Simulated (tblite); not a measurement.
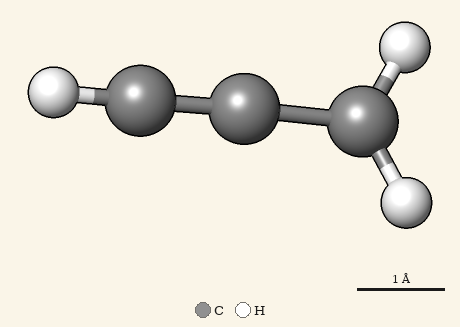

C$_{3}$H$_{3}$ (charge +1), before the relaxation. The picture is a ball-and-stick view, seen at a tilt.

Level of theory: GFN2-xTB geometry optimisation, gas phase in tblite.

```xyz
6

C     1.4730   -0.0492    0.4400
C     0.2853    0.0041    0.0791
C    -1.0824    0.0287   -0.3161
H     2.4812   -0.0802    0.7181
H    -1.5641   -0.8885   -0.6335
H    -1.5899    0.9872   -0.2830
```

Predict the outcome.

Answer. The energy falls by 0.197 eV in 8 geometry steps. The atom that moves furthest after the best rigid fit is C3 (0.060 Å). Largest moves by element: C 0.060 Å, H 0.030 Å. Among the contacts that change: C2–C3 1.424 → 1.336 Å, C1–H4 1.046 → 1.066 Å, C1–C2 1.242 → 1.231 Å, C3–H5 1.084 → 1.090 Å. Bond angles that change, for instance: H5–C3–H6 123.3° → 118.1°, C2–C3–H6 117.1° → 121.0°. The run took 0.01 s on 1 thread of Arm Neoverse V2, with other jobs on the host.

History of the run:

```
step  E − E(0), eV
   0        0.0000
   1       -0.1679
   2       -0.1838
   3       -0.1955
   4       -0.1942
   5       -0.1967
   6       -0.1968
   7       -0.1970
   8       -0.1970
```

Final geometry:

```xyz
6

C     1.4378   -0.0455    0.4197
C     0.2566   -0.0096    0.0755
C    -1.0252    0.0333   -0.2980
H     2.4609   -0.0786    0.7168
H    -1.5446   -0.8676   -0.6245
H    -1.5825    0.9701   -0.2849
```

The end point in the same view:

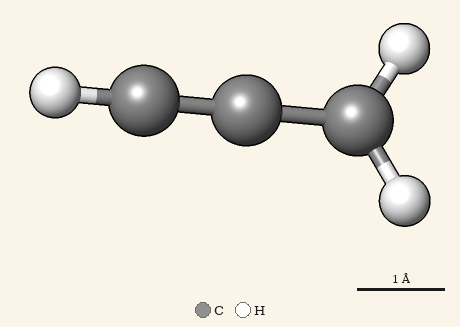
